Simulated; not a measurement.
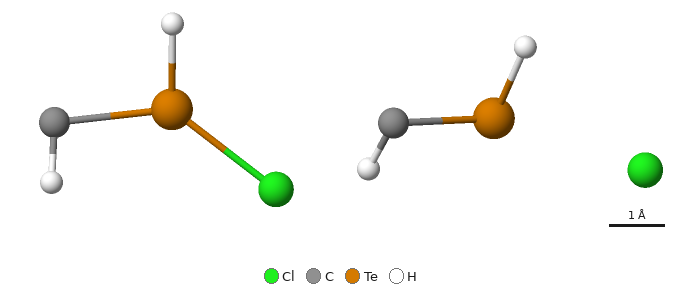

Two geometries of CH2ClTe (charge −1), drawn at one scale. One is the start of a relaxation, the other its converged end. Style: ball-and-stick. Shown face on.

Method: RKS PBE-D4/def2-SVPD. Set-up: force threshold 0.03 eV/Å; at most 250 steps.

Which geometry has the lower energy?

The right one is the relaxed one. It is one of the separated reactants of a reaction. After 14 geometry steps the energy has fallen by 1.804 eV. Largest force component: 4 eV/Å at the start, 0.01 eV/Å at the end. The largest move after the best rigid fit is that of the Cl atom, 0.69 Å. By element the largest moves are Cl 0.69 Å, H 0.57 Å, Te 0.51 Å, C 0.46 Å. Among the contacts that change: Cl–Te 2.400 → 3.019 Å, C–Te 2.154 → 2.029 Å, C–H 1.104 → 1.134 Å, H–Te 1.673 → 1.694 Å. Groups turn about C–Te by about 30°.

Cost: the run behind this (5 atoms in its input) took 25 s of wall time on 2 threads of Arm Neoverse V2. Launch command: `dft run in.yaml --threads 2 --pin off --events-out ev --progress --plain --max-ram 4352MiB`. The host was shared with other jobs. The program was a development build.
